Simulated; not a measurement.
System: the uranium ion U⁷⁵⁺, configuration [Ne] 3s2 3p5 (high spin). Level of theory: scalar-relativistic Kohn-Sham, r2SCAN, spin-polarised, spherical densities, finite nucleus. Computed with the in-house radial solver.

```
Z 92
configuration [Ne] 3s2 3p5 4s0 3d0
relativity scalar-relativistic
functional r2scan,r2scan
spin polarised
nucleus finite rms 5.8571 fm
c 137.035999084
```

The run was one of a batch (task.json lists them), launched with:
```bash
python run_ks.py task.json out
```

Wanted: the number of electrons inside radius r (solid) and the radial density 4πr²ρ (dashed).

The count levels off at 17 electrons. Half of them lie within 0.0658 bohr, 90 % within 0.174 bohr and 99 % within 0.253 bohr. The radial density has minima at 0.0178 and 0.0930 bohr, where the count stands at 1.9 and 10.4; these part the shells that the density resolves.

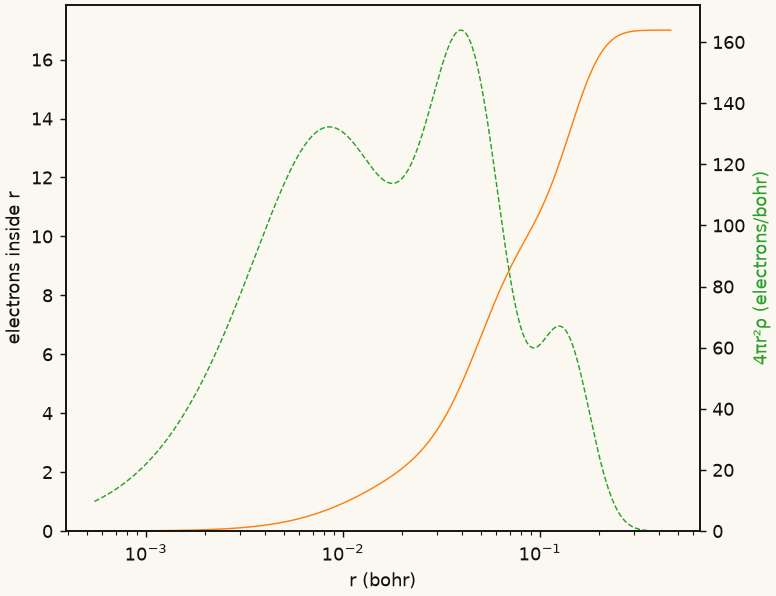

Run time: the run behind this needed 0.1 s of wall time on one thread of Arm Neoverse V2. The host was shared with other jobs, which can slow a run.
